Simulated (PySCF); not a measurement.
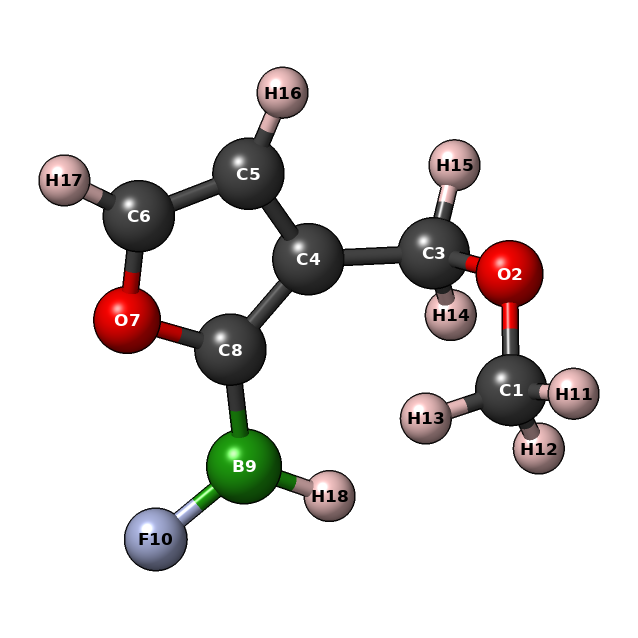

Every bond is drawn as one stick. Computed geometry: GFN2-xTB optimisation. No frequency run is at hand to confirm it as a minimum. Method: PBE0/pcSseg-1 (PySCF 2.14.0).

List the Mayer bond orders of C1–O2, O2–C3, C3–C4, C4–C5, C4–C8, C5–C6, C6–O7, O7–C8, C8–B9, B9–F10 (bonds between heavy atoms, one of each equivalent set).

| bond | Mayer order | length (Å) |
| --- | --- | --- |
| C1–O2 | 0.93 | 1.405 |
| O2–C3 | 0.96 | 1.415 |
| C3–C4 | 1.03 | 1.497 |
| C4–C5 | 1.31 | 1.411 |
| C4–C8 | 1.44 | 1.391 |
| C5–C6 | 1.53 | 1.366 |
| C6–O7 | 1.15 | 1.327 |
| O7–C8 | 0.96 | 1.364 |
| C8–B9 | 1.05 | 1.533 |
| B9–F10 | 1.16 | 1.319 |

The geometry is semi-empirical. Around B such bond lengths and angles can be off by a tenth of an ångström or more and by several degrees, and values that hang on the shape move with them.

Timing: the PBE0/pcSseg-1 NMR shielding run behind this (18 atoms in its input) needed 43 s (wall time) on one thread of Arm Neoverse V1, with a peak memory of 1 GiB. The host was shared, so the time is rough.
